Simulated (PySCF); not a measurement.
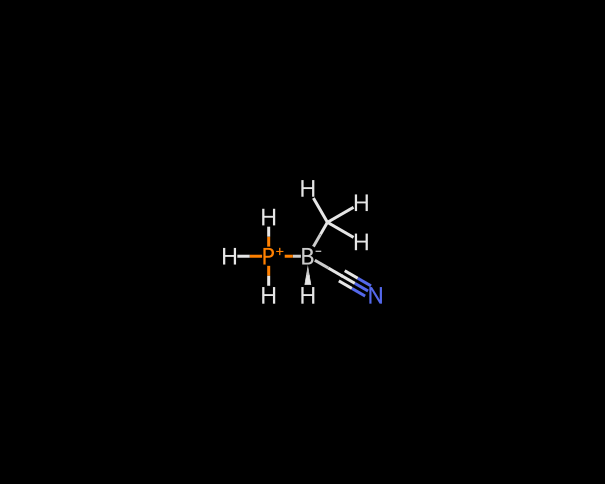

(Drawn from a calculation with PySCF.)

2D structure.

**Transcribe the drawing into SMILES.**

C[B@@H-]([PH3+])C#N

**Give the formula, hydrogens included.**

C2H7BNP.

**An optimisation with PBE0-D3(BJ)/def2-SVP gave a structure of which point group?**

C1.

Cost: the PBE0-D3(BJ)/def2-SVP geometry optimisation behind this (12 atoms in its input) took 28 s of wall time on one thread (processor not recorded).
